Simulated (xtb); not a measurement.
# C2H9NSi (SMILES [H][Si]([H])([H])N(C)C): GFN2-xTB

What is the vertical singlet–triplet gap of C2H9NSi at GFN2-xTB? 

The calculation is run with xtb 6.7.1.

11 further runs of the same task are left out: 11 set aside as unsound or not needed.

## Step 1: The structure to begin with

The species is C2H9NSi (13 atoms), meant as a singlet with charge 0. As SMILES, `[H][Si]([H])([H])N(C)C`. The shape is that of a GFN2-xTB optimisation.

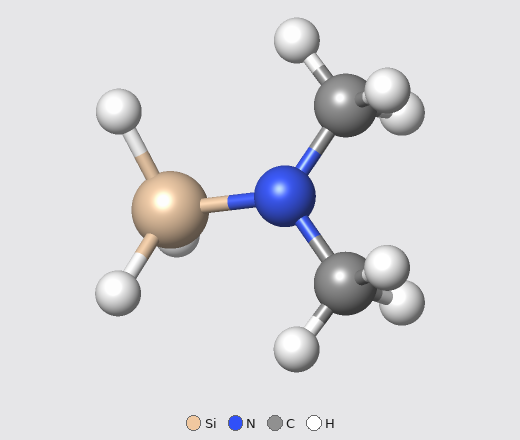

Viewed from a chosen angle; silicon light orange, nitrogen blue, carbon grey, hydrogen white.

## Step 2: Energy and gradient at GFN2-xTB

.CHRG reads:

```
0
```

.UHF reads:

```
0
```

coord reads:

```
$coord angs
    -0.0278100    -0.0540900    -1.6492600  Si
     0.1032100     0.1900400     0.0477200  N
     1.0728100    -0.5255900     0.8364800  C
    -1.0270900     0.6132200     0.8338700  C
     1.4034300     0.0980200     1.6732200  H
     1.9355100    -0.7750400     0.2237700  H
     0.6595400    -1.4554600     1.2497200  H
    -1.7072200     1.1964400     0.2187800  H
    -1.5787300    -0.2388000     1.2510100  H
    -0.6863000     1.2342000     1.6676700  H
     1.3499900    -0.0833800    -2.1388500  H
    -0.7884500     1.0934100    -2.1434700  H
    -0.7088800    -1.2929700    -2.0706500  H
$end
```

On the command line:

```
$ xtb coord --grad --json --gfn2 > xtb.out 2> xtb.err
```

What it wrote:

```text
* xtb version 6.7.1
[...]
          :  # basis functions                  31          :
[...]
          :  # electrons                        26          :
[...]
          :  Hamiltonian                  GFN2-xTB          :
[...]
          :  net charge                          0          :
          :  unpaired electrons                  0          :
[...]
   *** convergence criteria satisfied after 11 iterations ***
[...]
         ::                     SUMMARY                     ::
         :::::::::::::::::::::::::::::::::::::::::::::::::::::
         :: total energy             -13.540964152166 Eh    ::
         :: gradient norm              0.000729322478 Eh/a0 ::
         :: HOMO-LUMO gap              4.939353226873 eV    ::
         ::.................................................::
         :: SCC energy               -13.708001410399 Eh    ::
         :: -> isotropic ES            0.018552591640 Eh    ::
         :: -> anisotropic ES          0.006947405127 Eh    ::
         :: -> anisotropic XC          0.007582702856 Eh    ::
         :: -> dispersion             -0.007418711839 Eh    ::
         :: repulsion energy           0.167037258233 Eh    ::
         :: add. restraining           0.000000000000 Eh    ::
         :: total charge              -0.000000000000 e     ::
         :::::::::::::::::::::::::::::::::::::::::::::::::::::
[...]
        13        2.0000           -0.3520281              -9.5792 (HOMO)
        14                         -0.1705102              -4.6398 (LUMO)
[...]
     #   Z          covCN         q      C6AA      α(0)
     1  14 Si       3.659     0.465    98.293    19.004
     2   7 N        2.636    -0.259    26.716     7.677
     3   6 C        3.743    -0.024    21.069     6.548
     4   6 C        3.743    -0.024    21.070     6.548
     5   1 H        0.924     0.031     2.574     2.509
     6   1 H        0.925     0.032     2.557     2.501
     7   1 H        0.923     0.016     2.792     2.613
     8   1 H        0.925     0.032     2.558     2.501
     9   1 H        0.924     0.016     2.789     2.612
    10   1 H        0.924     0.031     2.574     2.509
    11   1 H        0.919    -0.109     5.888     3.795
    12   1 H        0.918    -0.109     5.884     3.794
    13   1 H        0.915    -0.100     5.570     3.692
[...]
     #   Z sym  total        # sym  WBO       # sym  WBO       # sym  WBO
 ---------------------------------------------------------------------------
     1  14 Si   3.772 --     2 N    1.103    11 H    0.889    12 H    0.889
                            13 H    0.887
     2   7 N    3.305 --     1 Si   1.103     3 C    1.039     4 C    1.039
     3   6 C    3.987 --     2 N    1.039     6 H    0.990     5 H    0.978
                             7 H    0.978
     4   6 C    3.987 --     2 N    1.039     8 H    0.990    10 H    0.978
                             9 H    0.978
     5   1 H    0.999 --     3 C    0.978
     6   1 H    0.999 --     3 C    0.990
     7   1 H    1.000 --     3 C    0.978
     8   1 H    0.999 --     4 C    0.990
     9   1 H    1.000 --     4 C    0.978
    10   1 H    0.999 --     4 C    0.978
[...]
molecular dipole:
                 x           y           z       tot (Debye)
 q only:       -0.031      -0.056       0.023
   full:       -0.086      -0.156       0.334       0.962
molecular quadrupole (traceless):
[...]
          | TOTAL ENERGY              -13.540964152166 Eh   |
          | GRADIENT NORM               0.000729322478 Eh/α |
          | HOMO-LUMO GAP               4.939353226873 eV   |
           -------------------------------------------------
[...]
```

Standard error:

```text
normal termination of xtb
```

Run time: 0.042 s. Hardware: 1 thread of Intel Xeon Platinum 8259CL at 2.50GHz (Skylake/Cascade Lake), shared host.

## Step 3: The triplet, same level

input.inp reads:

```
$chrg 0
$spin 2
$end
```

struc.xyz reads:

```xyz
13
C2H9NSi
Si    -0.027810    -0.054090    -1.649260
N      0.103210     0.190040     0.047720
C      1.072810    -0.525590     0.836480
C     -1.027090     0.613220     0.833870
H      1.403430     0.098020     1.673220
H      1.935510    -0.775040     0.223770
H      0.659540    -1.455460     1.249720
H     -1.707220     1.196440     0.218780
H     -1.578730    -0.238800     1.251010
H     -0.686300     1.234200     1.667670
H      1.349990    -0.083380    -2.138850
H     -0.788450     1.093410    -2.143470
H     -0.708880    -1.292970    -2.070650
```

On the command line:

```
$ xtb --json --input input.inp --grad -- struc.xyz > xtb.out
```

What it wrote (excerpt; [...] marks lines left out):

```text
* xtb version 6.7.1
[...]
          :  # basis functions                  31          :
[...]
          :  # electrons                        26          :
[...]
          :  Hamiltonian                  GFN2-xTB          :
[...]
          :  net charge                          0          :
          :  unpaired electrons                  2          :
[...]
   *** convergence criteria satisfied after 15 iterations ***
[...]
         ::                     SUMMARY                     ::
         :::::::::::::::::::::::::::::::::::::::::::::::::::::
         :: total energy             -13.323868330711 Eh    ::
         :: gradient norm              0.114556992175 Eh/a0 ::
         :: HOMO-LUMO gap              0.706166986656 eV    ::
         ::.................................................::
         :: SCC energy               -13.490905588943 Eh    ::
         :: -> isotropic ES            0.006529732573 Eh    ::
         :: -> anisotropic ES          0.005927829199 Eh    ::
         :: -> anisotropic XC          0.009751878455 Eh    ::
         :: -> dispersion             -0.007048932418 Eh    ::
         :: repulsion energy           0.167037258233 Eh    ::
         :: add. restraining           0.000000000000 Eh    ::
         :: total charge               0.000000000831 e     ::
         :::::::::::::::::::::::::::::::::::::::::::::::::::::
[...]
        14        1.0000           -0.1346839              -3.6649 (HOMO)
        15        0.0000           -0.1087327              -2.9588 (LUMO)
[...]
molecular dipole:
                 x           y           z       tot (Debye)
 q only:       -0.163      -0.284       0.643
   full:       -0.155      -0.273       1.984       5.106
molecular quadrupole (traceless):
[...]
          | TOTAL ENERGY              -13.323868330711 Eh   |
          | GRADIENT NORM               0.114556992175 Eh/α |
          | HOMO-LUMO GAP               0.706166986656 eV   |
           -------------------------------------------------
[...]
```

Standard error:

```text
normal termination of xtb
```

It took 0.042 s on 1 thread of Intel Xeon Platinum 8259CL at 2.50GHz (Skylake/Cascade Lake), shared host.

## Step 4: Outcome

At GFN2-xTB:

```
                                        quantity          value
                           singlet: total energy   -13.54096 Eh
                          singlet: dipole moment         0.96 D
                            singlet: HOMO energy       -9.58 eV
                            singlet: LUMO energy       -4.64 eV
                          singlet: HOMO–LUMO gap        4.94 eV
                      singlet: dispersion energy  -19.48 kJ/mol
               singlet: largest force on an atom     0.016 eV/Å
         singlet: mean polarisability (D4 model)     66.3 bohr³
                           triplet: total energy   -13.32387 Eh
                          triplet: dipole moment         5.11 D
            triplet: HOMO energy (partly filled)       -3.66 eV
                            triplet: LUMO energy       -2.96 eV
                      triplet: dispersion energy  -18.51 kJ/mol
               triplet: largest force on an atom     4.707 eV/Å
         triplet: mean polarisability (D4 model)     65.2 bohr³
vertical energy of the triplet above the singlet       5.907 eV
```

**Reading.** The method runs without spin polarisation, so open shells lack the exchange term that lowers high spin: such gaps come out too high and can have the wrong sign. At this shape the triplet lies 5.91 eV (136 kcal/mol) above the singlet. Mulliken charges (singlet) run from -0.26 on N2 to +0.47 on Si1.
